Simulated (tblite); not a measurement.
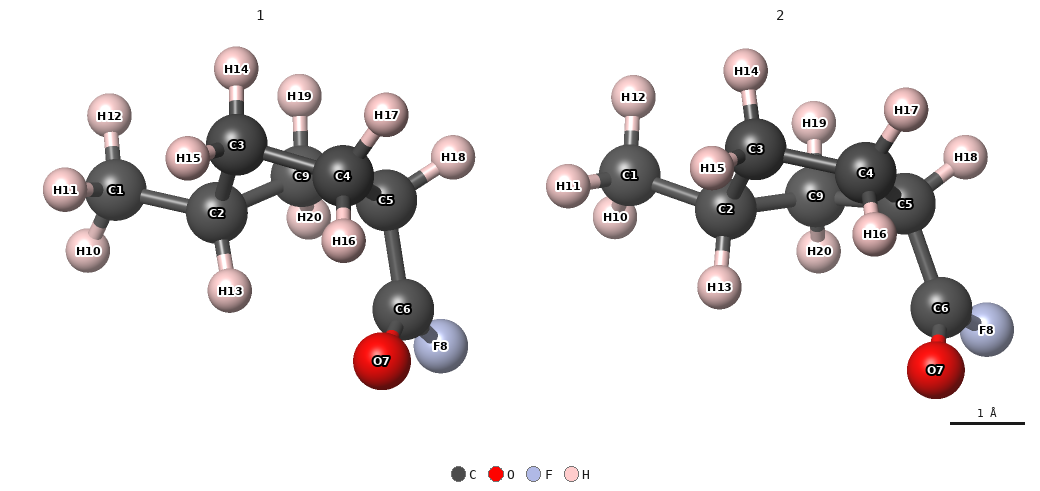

Two geometries of C₇H₁₁FO, drawn at one scale. One is the start of a relaxation, the other its converged end. The picture is a ball-and-stick view, seen from a free direction.

The calculation used tblite, GFN2-xTB geometry optimisation, gas phase. 

> Which of the two is the end point?

Structure 2 is the relaxed one. H10 moves most after the best rigid fit: 0.56 Å. Largest moves by element: H 0.56 Å, O 0.48 Å, F 0.42 Å, C 0.29 Å. Some distances before and after: C6–O7 1.223 → 1.179 Å, C1–H11 1.127 → 1.087 Å, C4–C5 1.504 → 1.540 Å, C4–H17 1.123 → 1.089 Å. Bond angles that change, for instance: C5–C6–O7 119.6° → 131.1°, H14–C3–H15 115.8° → 108.2°, C2–C3–C4 97.4° → 104.5°. Among other motions, torsion angles change about C1–C2 by about 20°. Over 83 geometry steps the energy falls by 0.858 eV.

Run time: the GFN2-xTB geometry optimisation behind this (20 atoms in its input) took 0.56 s of wall time on one thread of Arm Neoverse V1, with a peak memory of 0.18 GiB. The host was shared, so the time is rough.
